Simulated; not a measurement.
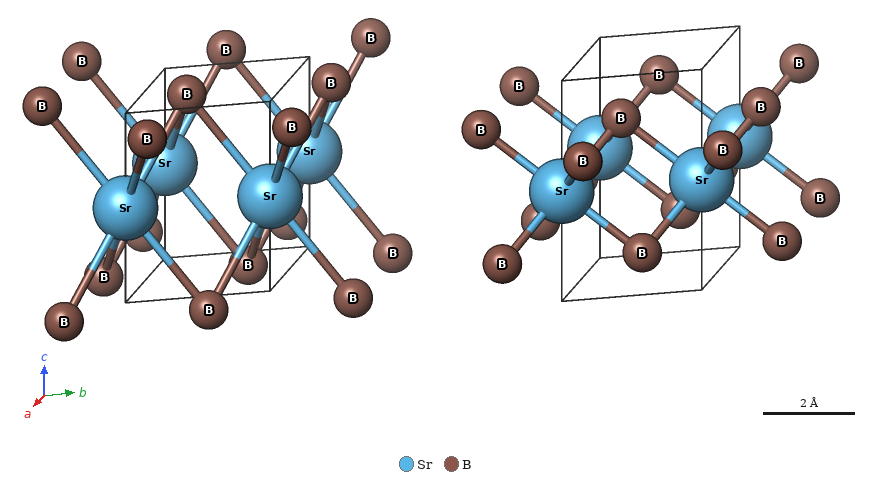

Two geometries of crystalline SrB$_{2}$ (a generated structure, set up in P-3m1) (coarse preliminary run), drawn at one scale. One is the start of a relaxation, the other its converged end. The picture is a ball-and-stick view of the cell of the calculation, seen slightly off an axis.

Level of theory: DFT PBE, scalar-relativistic, plane waves, PAW. (plane-wave cutoff 420 eV; k-point mesh 6 × 6 × 4; occupations gaussian; smearing width 0.1 eV; no spin polarisation; cell and atoms relaxed; force threshold 0.04 eV/Å; at most 70 steps)

Question: Which of the two is the end point?

Answer: The left one is the relaxed one. The largest moves relative to the cell, 1.11 Å, are those of B atoms. Sr stays in place. Cell: a = b 3.197 → 3.304 Å (+3.4 %), c 5.131 → 4.411 Å (−14.0 %). Volume −8.2 %. Near-neighbour distances that change, for instance: B–Sr 4.278 → 2.916 Å, B–B 3.178 → 1.908 Å, B–Sr 2.242 → 2.916 Å, Sr–Sr 3.197 → 3.304 Å. New near contacts form: B–Sr (4.28 → 2.92 Å). Bond angles that change, for instance: B–Sr–B 91.0° → 69.0°, Sr–B–Sr 91.0° → 69.0°, B–Sr–B 89.0° → 111.0°. The space group (tolerance 0.01 Å) goes from P-3m1 (No. 164) to P6/mmm (No. 191). After 10 accepted moves (11 points after the start) the energy has fallen by 3647 meV per atom. Largest force component: 5.1 eV/Å at the start, 0.00034 eV/Å at the end. Pressure: 42.21 GPa at the start and −0.18 GPa at the end. The SCF was repeated once at an unchanged geometry on a basis and grid sized afresh for the cell, which shifted the energy by 0.1 meV per atom at most. Cost: 9.5 s on 1 thread of Intel(R) Xeon(R) Platinum 8488C (Sapphire Rapids), with other jobs on the host, peak memory 0.36 GiB.
